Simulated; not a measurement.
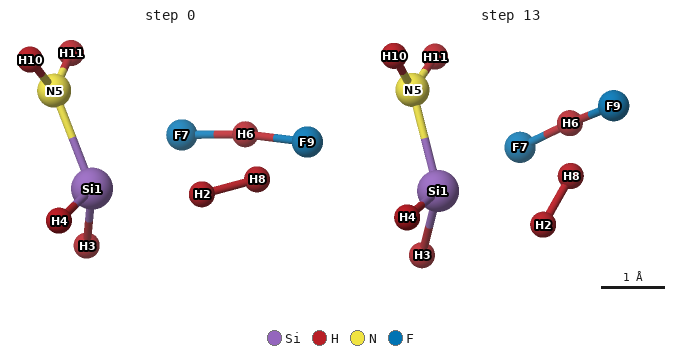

The structure of SiNH₇F₂ before (left) and after (right) a constrained relaxation, at one scale.

A ball-and-stick model, seen at a tilt.

The reaction that was planned forms Si1–F7, H6–F9, H2–H8 and breaks Si1–H2, H6–F7, H8–F9 (atoms numbered from 1 in input order).

Level of theory: RKS PBE0-D4/def2-SVP. Set-up: held fixed: the distance between atoms 1 (Si) and 7 (F), the distance between atoms 6 (H) and 9 (F), the distance between atoms 2 (H) and 8 (H), the distance between atoms 1 (Si) and 2 (H), the distance between atoms 6 (H) and 7 (F), the distance between atoms 8 (H) and 9 (F), counting from 1; force threshold 0.04 eV/Å; at most 150 steps.

### Describe what moved and what it gained.

After 12 accepted moves (13 points after the start) the energy has fallen by 31.3 kJ/mol. Largest force component left free by the constraints: 1 eV/Å at the start, 0.033 eV/Å at the end. The line search rejected the trial step at point 9 of the run, counted from 0. The atom that moves furthest after the best rigid fit is F9 (0.87 Å). By element the largest moves are F 0.87 Å, H 0.49 Å, N 0.30 Å, Si 0.11 Å. Among the contacts that change: Si1–H8 2.680 → 2.162 Å, Si1–H3 1.443 → 1.474 Å, Si1–H4 1.467 → 1.491 Å, Si1–N5 1.692 → 1.682 Å. Bond angles that change, for instance: H3–Si1–N5 121.0° → 125.1°, H3–Si1–H4 115.0° → 111.3°, H10–N5–H11 112.9° → 115.3°. The run took 18 s on 4 threads of Arm Neoverse V2, on a shared host.
